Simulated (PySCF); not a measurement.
## Electronic structure of C$_{5}$H$_{7}$FO$_{2}$Si (SMILES C#C[C@](F)(CC=O)[SiH2]O) in real space

The calculation's input:

```
{"job": {"kind": "uv", "xc": "CAM-B3LYP", "basis": "def2-SVPD", "nstates": 8, "ntriplets": 3}, "charge": 0, "multiplicity": 1}
C     -0.318450     2.926254     0.703518
C     -0.374165     1.810981     0.270719
C     -0.457278     0.478825    -0.281944
F     -1.718700     0.334652    -0.885844
C     -0.391267    -0.548335     0.875468
C     -0.708211    -1.916048     0.358773
O      0.103325    -2.685225    -0.090630
Si     0.918561     0.190834    -1.648268
O      1.939083    -0.951203    -1.151358
H     -0.253635     3.902170     1.082616
H      0.621215    -0.515759     1.281151
H     -1.114226    -0.266632     1.644191
H     -1.778738    -2.180688     0.383797
H      1.748455     1.380745    -1.721331
H      0.164605    -0.158031    -2.846892
H      1.611826    -1.793594    -0.804417
```

Run with:

```sh
OMP_NUM_THREADS=1 python probes_run.py task.json out
```

Geometry: GFN2-xTB.

Method: CAM-B3LYP/def2-SVPD, SCF density, gas phase (PySCF 2.14.0).

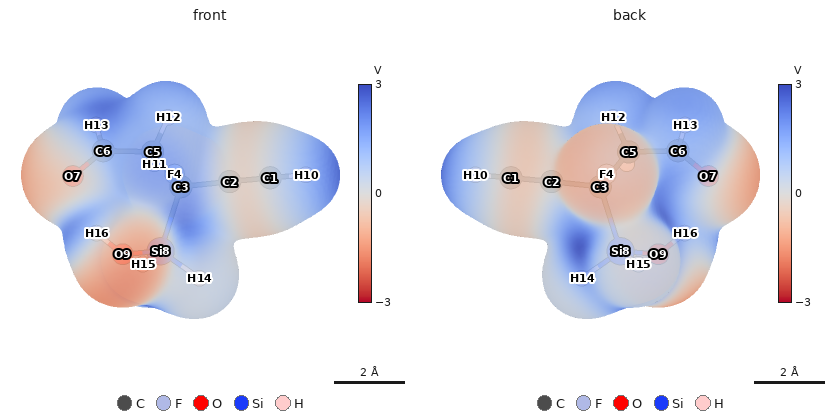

Figure 1. The molecular electrostatic potential painted on the density surface at 0.004 e/bohr³, seen from the front and from behind; the colour scale runs from red (negative) to blue (positive).

### Which sites attract a positive test charge, and which a negative one?

A positive charge is drawn to the negative regions and a negative charge to the positive ones. The most negative region (about −1.6 V, or −37 kcal/mol for a unit charge) lies over O9, the most positive (about +2.5 V, or +58 kcal/mol for a unit charge) over Si8 and H10. O9 is a likely acceptor of a hydrogen bond.

### How polar is the molecule by this calculation?

Its dipole moment is 2.56 D.

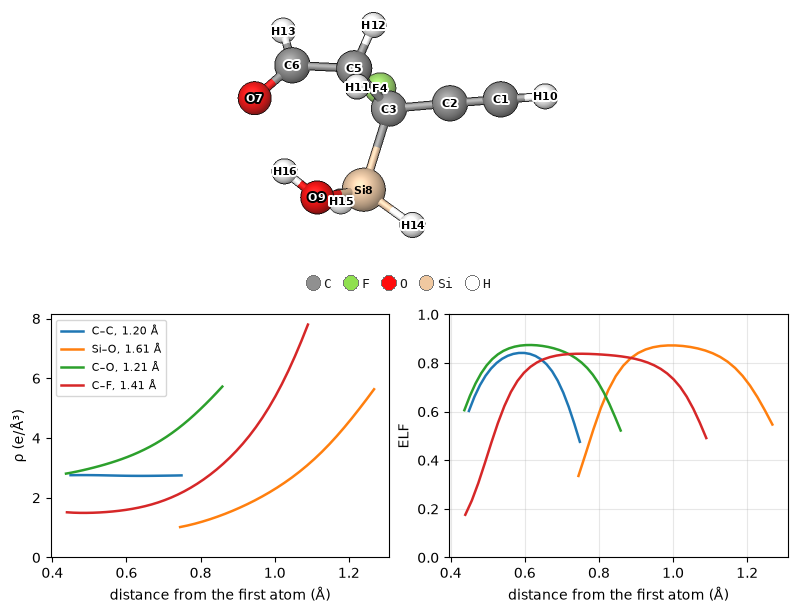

Figure 2. Total electron density and electron localisation function along straight lines between neighbouring atoms. The curves leave out the atomic cores. The structure is drawn too.

### What can be read from the curves?

C–C (1.20 Å): ρ is about 2.7 e/Å³ halfway; the ELF peaks at about 0.85 between the atoms; a short, multiple covalent bond.
Si–O (1.61 Å): ρ is about 1.2 e/Å³ halfway; the ELF peaks at about 0.85 between the atoms, as expected for a polar covalent bond.
C–O (1.21 Å): the density is about 3.4 e/Å³ at the midpoint; the ELF peaks at about 0.85 between the atoms: a multiple bond.
C–F (1.41 Å): ρ is about 1.9 e/Å³ halfway, with its minimum of 1.5 e/Å³ about 0.5 Å from C; the ELF peaks at about 0.85 between the atoms, as expected for a polar covalent bond.

Time and hardware: the TDDFT CAM-B3LYP/def2-SVPD run behind this (16 atoms in its input) needed 2.2 min on one thread of Arm Neoverse V1, with a peak memory of 1.1 GiB. The host was shared with other jobs, which can slow a run.
